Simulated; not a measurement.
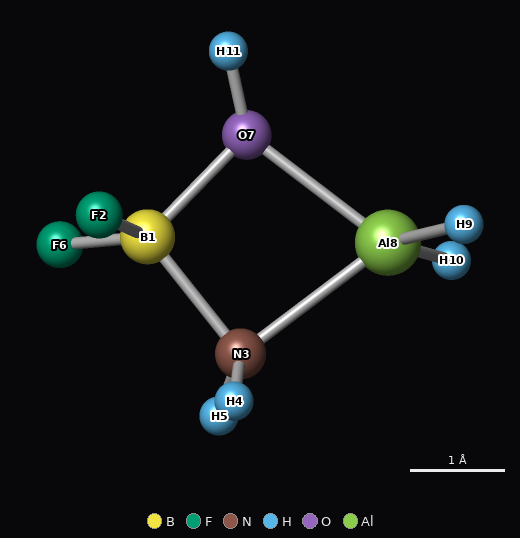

Figure 1. The input geometry (ball-and-stick view, seen on its broad side; atoms are numbered from 1 in the order of the input). Sticks mark near contacts.

## AlBNH5OF2: nudged elastic band (part 1 of 2)

- system: AlBNH5OF2
- method: RKS PBE/def2-SVP

The run did not end well. It belongs to a series of runs on one base structure; here: band between the two ends.

Log:
```
Engine: dft, aarch64-unknown-linux-gnu
Functional definition: PBE
  parameter kappa = 0.804
  parameter beta = 0.06672455060314922
  exchange = pbe_x(kappa = kappa, mu = beta*pi^2/3)
  correlation = pbe_c(beta = beta)
1248 factors; their error is unknown
mean field evaluation 1: about -16298.4112 eV, gradient 7.6e1 eV
mean field evaluation 2: about -16275.0796 eV, gradient 1.3e2 eV
mean field evaluation 4: about -16308.7367 eV, gradient 9.1e0 eV
mean field evaluation 8: about -16308.8608 eV, gradient 1.5e-1 eV
mean field evaluation 16: about -16308.8002 eV, gradient 3.4e-4 eV
mean field -16308.80016294 eV, -599.3373514862 hartree, gradient 7.7e-5 eV, S^2 0.000000; 0 other end points of the search recorded, 0 dependent functions left out
the calculation of the forces begins
reference -16308.80020412 eV, -599.3373529998 hartree; 28, 28 occupied and 85, 85 virtual orbitals, 1248 factors
1248 factors; their error is unknown
mean field evaluation 32: about -16308.0673 eV, gradient 1.2e-3 eV
mean field -16308.06731060 eV, -599.3104196594 hartree, gradient 5.2e-5 eV, S^2 0.000000; 0 other end points of the search recorded, 0 dependent functions left out
[... from here on the field's lines of each further geometry are left out, up to the last ...]
NEB iter   1: max|band force component| = 7.730e1 eV/Å  barrier→ = 14.1134 eV  barrier← = 13.3806 eV  Δτ_max = 0.2000 Å  (253 SCF iters)
NEB iter   2: max|band force component| = 1.124e1 eV/Å  barrier→ = 4.6116 eV  barrier← = 3.8788 eV  Δτ_max = 0.1984 Å  (233 SCF iters)
NEB iter   3: max|band force component| = 7.313e0 eV/Å  barrier→ = 3.6212 eV  barrier← = 2.8884 eV  Δτ_max = 0.1987 Å  (217 SCF iters)
NEB iter   4: max|band force component| = 2.073e0 eV/Å  barrier→ = 3.1594 eV  barrier← = 2.4266 eV  Δτ_max = 0.1978 Å  (226 SCF iters)
NEB iter   5: max|band force component| = 1.099e0 eV/Å  barrier→ = 3.0913 eV  barrier← = 2.3585 eV  Δτ_max = 0.1992 Å  (223 SCF iters)
NEB iter   6: max|band force component| = 6.761e-1 eV/Å  barrier→ = 3.1184 eV  barrier← = 2.3855 eV  Δτ_max = 0.1956 Å  (209 SCF iters)
NEB iter   7: max|band force component| = 1.045e0 eV/Å  barrier→ = 3.1107 eV  barrier← = 2.3779 eV  Δτ_max = 0.0999 Å  (214 SCF iters)
NEB iter   8: max|band force component| = 1.144e0 eV/Å  barrier→ = 2.9485 eV  barrier← = 2.2157 eV  Δτ_max = 0.0504 Å  (199 SCF iters)
NEB iter   9: max|band force component| = 1.246e0 eV/Å  barrier→ = 2.8333 eV  barrier← = 2.1005 eV  Δτ_max = 0.1006 Å  (203 SCF iters)
NEB iter  10: max|band force component| = 1.165e0 eV/Å  barrier→ = 2.5807 eV  barrier← = 1.8478 eV  Δτ_max = 0.1014 Å  (200 SCF iters)
NEB iter  11: max|band force component| = 6.303e-1 eV/Å  barrier→ = 2.4096 eV  barrier← = 1.6768 eV  Δτ_max = 0.2000 Å  (202 SCF iters)
NEB iter  12: max|band force component| = 9.332e-1 eV/Å  barrier→ = 2.2146 eV  barrier← = 1.4817 eV  Δτ_max = 0.1002 Å  (210 SCF iters)
NEB iter  13: max|band force component| = 1.572e0 eV/Å  barrier→ = 2.1472 eV  barrier← = 1.4143 eV  Δτ_max = 0.0508 Å  (201 SCF iters)
NEB iter  14: max|band force component| = 8.751e-1 eV/Å  barrier→ = 2.0917 eV  barrier← = 1.3588 eV  Δτ_max = 0.1006 Å  (200 SCF iters)
NEB iter  15: max|band force component| = 7.651e-1 eV/Å  barrier→ = 2.0831 eV  barrier← = 1.3503 eV  Δτ_max = 0.1007 Å  (203 SCF iters)
NEB iter  16: max|band force component| = 8.888e-1 eV/Å  barrier→ = 1.9765 eV  barrier← = 1.2437 eV  Δτ_max = 0.0504 Å  (205 SCF iters)
NEB iter  17: max|band force component| = 7.026e-1 eV/Å  barrier→ = 1.9693 eV  barrier← = 1.2365 eV  Δτ_max = 0.0501 Å  (199 SCF iters)
NEB iter  18: max|band force component| = 6.681e-1 eV/Å  barrier→ = 1.9968 eV  barrier← = 1.2640 eV  Δτ_max = 0.1000 Å  (198 SCF iters)
NEB iter  19: max|band force component| = 8.873e-1 eV/Å  barrier→ = 1.9919 eV  barrier← = 1.2590 eV  Δτ_max = 0.0504 Å  (202 SCF iters)
NEB iter  20: max|band force component| = 6.818e-1 eV/Å  barrier→ = 1.9481 eV  barrier← = 1.2152 eV  CI = image 4  Δτ_max = 0.1017 Å  (201 SCF iters)
NEB iter  21: max|band force component| = 6.421e-1 eV/Å  barrier→ = 1.9832 eV  barrier← = 1.2503 eV  CI = image 4  Δτ_max = 0.1004 Å  (199 SCF iters)
NEB iter  22: max|band force component| = 5.784e-1 eV/Å  barrier→ = 2.0098 eV  barrier← = 1.2769 eV  CI = image 4  Δτ_max = 0.2000 Å  (199 SCF iters)
NEB iter  23: max|band force component| = 5.554e-1 eV/Å  barrier→ = 2.0354 eV  barrier← = 1.3025 eV  CI = image 4  Δτ_max = 0.2000 Å  (217 SCF iters)
NEB iter  24: max|band force component| = 1.055e0 eV/Å  barrier→ = 2.1096 eV  barrier← = 1.3767 eV  CI = image 2  Δτ_max = 0.1010 Å  (220 SCF iters)
NEB iter  25: max|band force component| = 6.364e-1 eV/Å  barrier→ = 2.0796 eV  barrier← = 1.3467 eV  CI = image 2  Δτ_max = 0.2000 Å  (201 SCF iters)
NEB iter  26: max|band force component| = 3.695e-1 eV/Å  barrier→ = 2.0425 eV  barrier← = 1.3097 eV  CI = image 2  Δτ_max = 0.1975 Å  (204 SCF iters)
NEB iter  27: max|band force component| = 4.070e-1 eV/Å  barrier→ = 2.0242 eV  barrier← = 1.2914 eV  CI = image 2  Δτ_max = 0.1016 Å  (197 SCF iters)
NEB iter  28: max|band force component| = 4.105e-1 eV/Å  barrier→ = 2.0052 eV  barrier← = 1.2723 eV  CI = image 2  Δτ_max = 0.0501 Å  (200 SCF iters)
NEB iter  29: max|band force component| = 4.125e-1 eV/Å  barrier→ = 1.9956 eV  barrier← = 1.2627 eV  CI = image 2  Δτ_max = 0.0505 Å  (201 SCF iters)
NEB iter  30: max|band force component| = 5.262e-1 eV/Å  barrier→ = 1.9861 eV  barrier← = 1.2533 eV  CI = image 2  Δτ_max = 0.0501 Å  (203 SCF iters)
NEB iter  31: max|band force component| = 5.894e-1 eV/Å  barrier→ = 1.9764 eV  barrier← = 1.2436 eV  CI = image 2  Δτ_max = 0.0501 Å  (201 SCF iters)
NEB iter  32: max|band force component| = 6.549e-1 eV/Å  barrier→ = 1.9668 eV  barrier← = 1.2340 eV  CI = image 2  Δτ_max = 0.1000 Å  (201 SCF iters)
NEB iter  33: max|band force component| = 8.016e-1 eV/Å  barrier→ = 1.9470 eV  barrier← = 1.2142 eV  CI = image 2  Δτ_max = 0.1002 Å  (205 SCF iters)
NEB iter  34: max|band force component| = 9.065e-1 eV/Å  barrier→ = 1.9233 eV  barrier← = 1.1905 eV  CI = image 2  Δτ_max = 0.1005 Å  (201 SCF iters)
NEB iter  35: max|band force component| = 1.406e0 eV/Å  barrier→ = 1.9371 eV  barrier← = 1.2042 eV  CI = image 4  Δτ_max = 0.0993 Å  (203 SCF iters)
NEB iter  36: max|band force component| = 8.165e-1 eV/Å  barrier→ = 1.9220 eV  barrier← = 1.1891 eV  CI = image 2  Δτ_max = 0.1997 Å  (205 SCF iters)
NEB iter  37: max|band force component| = 2.890e0 eV/Å  barrier→ = 2.0562 eV  barrier← = 1.3233 eV  CI = image 4  Δτ_max = 0.1006 Å  (209 SCF iters)
NEB iter  38: max|band force component| = 1.741e0 eV/Å  barrier→ = 1.9651 eV  barrier← = 1.2322 eV  CI = image 4  Δτ_max = 0.1991 Å  (207 SCF iters)
NEB iter  39: max|band force component| = 1.374e0 eV/Å  barrier→ = 1.9048 eV  barrier← = 1.1720 eV  CI = image 2  Δτ_max = 0.1996 Å  (199 SCF iters)
NEB iter  40: max|band force component| = 2.359e0 eV/Å  barrier→ = 2.0586 eV  barrier← = 1.3257 eV  CI = image 4  Δτ_max = 0.1986 Å  (210 SCF iters)
NEB iter  41: max|band force component| = 2.679e0 eV/Å  barrier→ = 1.9103 eV  barrier← = 1.1774 eV  CI = image 4  Δτ_max = 0.2000 Å  (208 SCF iters)
NEB iter  42: max|band force component| = 1.918e0 eV/Å  barrier→ = 1.9449 eV  barrier← = 1.2121 eV  CI = image 2  Δτ_max = 0.1998 Å  (211 SCF iters)
NEB iter  43: max|band force component| = 2.578e0 eV/Å  barrier→ = 1.9760 eV  barrier← = 1.2432 eV  CI = image 4  Δτ_max = 0.2000 Å  (206 SCF iters)
NEB iter  44: max|band force component| = 2.401e0 eV/Å  barrier→ = 1.9431 eV  barrier← = 1.2102 eV  CI = image 4  Δτ_max = 0.2000 Å  (211 SCF iters)
NEB iter  45: max|band force component| = 2.265e0 eV/Å  barrier→ = 1.9257 eV  barrier← = 1.1929 eV  CI = image 4  Δτ_max = 0.1981 Å  (211 SCF iters)
NEB iter  46: max|band force component| = 2.110e0 eV/Å  barrier→ = 1.9050 eV  barrier← = 1.1721 eV  CI = image 4  Δτ_max = 0.2000 Å  (198 SCF iters)
NEB iter  47: max|band force component| = 1.726e0 eV/Å  barrier→ = 1.8550 eV  barrier← = 1.1222 eV  CI = image 4  Δτ_max = 0.1980 Å  (208 SCF iters)
NEB iter  48: max|band force component| = 1.411e0 eV/Å  barrier→ = 1.8675 eV  barrier← = 1.1347 eV  CI = image 4  Δτ_max = 0.1937 Å  (200 SCF iters)
NEB iter  49: max|band force component| = 1.424e0 eV/Å  barrier→ = 1.8434 eV  barrier← = 1.1105 eV  CI = image 4  Δτ_max = 0.2000 Å  (201 SCF iters)
NEB iter  50: max|band force component| = 1.280e0 eV/Å  barrier→ = 1.8312 eV  barrier← = 1.0984 eV  CI = image 4  Δτ_max = 0.2000 Å  (198 SCF iters)
NEB iter  51: max|band force component| = 5.667e0 eV/Å  barrier→ = 1.8255 eV  barrier← = 1.0927 eV  CI = image 4  Δτ_max = 0.0986 Å  (209 SCF iters)
NEB iter  52: max|band force component| = 2.362e0 eV/Å  barrier→ = 1.8574 eV  barrier← = 1.1245 eV  CI = image 2  Δτ_max = 0.2000 Å  (203 SCF iters)
NEB iter  53: max|band force component| = 1.183e0 eV/Å  barrier→ = 1.8569 eV  barrier← = 1.1240 eV  CI = image 4  Δτ_max = 0.2000 Å  (215 SCF iters)
NEB iter  54: max|band force component| = 8.801e-1 eV/Å  barrier→ = 1.7221 eV  barrier← = 0.9893 eV  CI = image 4  Δτ_max = 0.2000 Å  (203 SCF iters)
NEB iter  55: max|band force component| = 7.226e-1 eV/Å  barrier→ = 1.6263 eV  barrier← = 0.8934 eV  CI = image 4  Δτ_max = 0.1008 Å  (205 SCF iters)
NEB iter  56: max|band force component| = 6.389e-1 eV/Å  barrier→ = 1.5591 eV  barrier← = 0.8262 eV  CI = image 4  Δτ_max = 0.1006 Å  (203 SCF iters)
NEB iter  57: max|band force component| = 7.391e-1 eV/Å  barrier→ = 1.4861 eV  barrier← = 0.7533 eV  CI = image 4  Δτ_max = 0.1022 Å  (200 SCF iters)
NEB iter  58: max|band force component| = 7.480e-1 eV/Å  barrier→ = 1.4253 eV  barrier← = 0.6924 eV  CI = image 4  Δτ_max = 0.1001 Å  (203 SCF iters)
NEB iter  59: max|band force component| = 6.527e-1 eV/Å  barrier→ = 1.3832 eV  barrier← = 0.6503 eV  CI = image 4  Δτ_max = 0.2000 Å  (200 SCF iters)
the calculation of the forces begins
reference -16308.40037501 eV, -599.3226595507 hartree; 28, 28 occupied and 85, 85 virtual orbitals, 1248 factors
these checks for a lower state are left out or cut short: starts, cluster_reference, orbital_swaps, neighbouring_geometries, increment
1248 factors; their error is unknown
mean field evaluation 3104: about -16307.6089 eV, gradient 1.7e-2 eV
mean field -16307.55329201 eV, -599.2915298247 hartree, gradient 1.9e-5 eV, S^2 0.000000; 0 other end points of the search recorded, 0 dependent functions left out
the calculation of the forces begins
reference -16307.55333470 eV, -599.2915313937 hartree; 28, 28 occupied and 85, 85 virtual orbitals, 1248 factors
NEB iter  60: max|band force component| = 4.607e-1 eV/Å  barrier→ = 1.3295 eV  barrier← = 0.5966 eV  CI = image 4  Δτ_max = 0.1965 Å  (198 SCF iters)
```

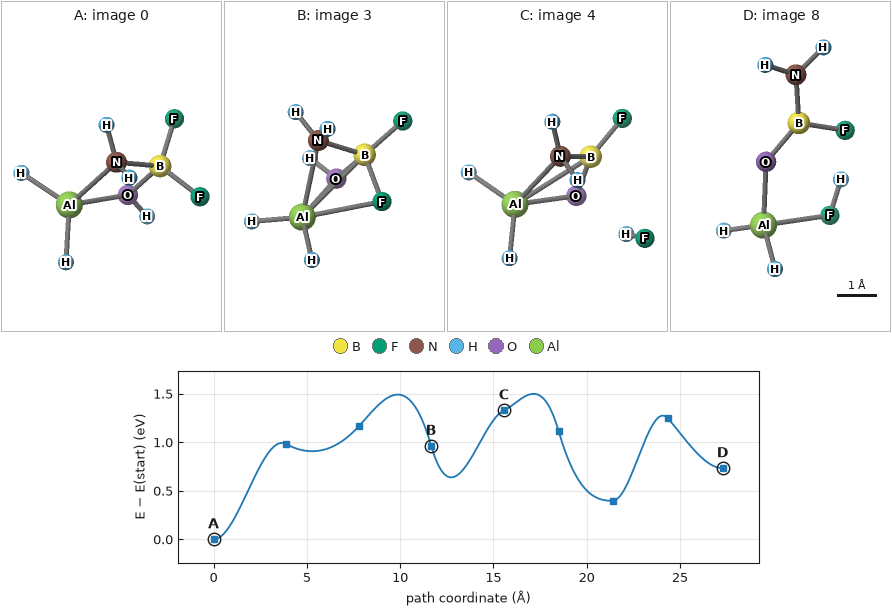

Figure 2. Images of the last band (counted from 0; ball-and-stick, seen at a tilt) above the energy along the path; the line is a cubic interpolation that uses the forces. The highest image is number 4, 1.329 eV above the start and 0.597 eV above the end (the climbing image); the end lies 0.733 eV above the start. A further maximum stands at image 2, 1.165 eV from the start. A further maximum stands at image 7, 1.247 eV from the start. The path is 27.30 Å long. The band had not converged after 60 iterations.

Cost: a run of the PBE/def2-SVP path search behind this (11 atoms in its input) lasted 7.3 min of wall time on 4 threads of Arm Neoverse V2, with a peak memory of 0.1 GiB. Command: `dft run input.yaml --threads 4 --pin off --max-ram 5120MiB --backend cpu --events-out ev --progress --plain --runs-dir out`. The host was shared with other jobs. The program was a development build.
